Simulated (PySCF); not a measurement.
# C3H8BNO: the cost of one run

Computed with PySCF 2.14.0, with density-fitted response routines of our own, on a single molecule in the gas phase. Atoms are numbered from 0 throughout.

## Step 1: The starting structure

14 atoms, charge 0, multiplicity 1; geometry from: GFN2-xTB. The atoms were then displaced at random by about 0.01 Å, so the start is not that level's minimum.

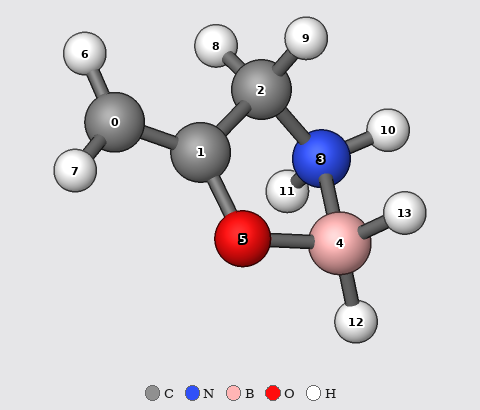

As it starts; carbon grey, nitrogen blue, boron pink, oxygen red, hydrogen white, atoms numbered.

## Step 2: Optimising the geometry at PBE0-D3(BJ)/def2-SVP

What the job is given:

```
{"job": {"xc": "PBE0", "basis": "def2-SVP", "d3": "d3bj", "grid": 1, "shake": 0.01, "kind": "geom"}, "charge": 0, "multiplicity": 1}
C      2.176750     0.641660     0.073990
C      0.840860     0.440640     0.002990
C      0.177570    -0.874750     0.413300
N     -1.067750    -0.831540    -0.259490
B     -1.434880     0.790990    -0.276190
O     -0.064050     1.306100    -0.446730
H      2.838230    -0.095020     0.420190
H      2.588200     1.619790    -0.218210
H      0.794880    -1.738190     0.169250
H      0.031080    -0.871070     1.512720
H     -1.829700    -1.389280     0.206200
H     -0.998560    -1.129550    -1.216670
H     -2.150290     1.065500    -1.204240
H     -1.909490     1.049630     0.815140
```

Run with:

```
> OMP_NUM_THREADS=1 python probes_run.py task.json out
```

One launch serves the whole session: the jobs run in the order shown.

**Question.** How long does this first job take on 1 thread of Arm Neoverse V1, shared host, and how much memory does it need?

About 61 s, with a peak of 0.49 GiB.
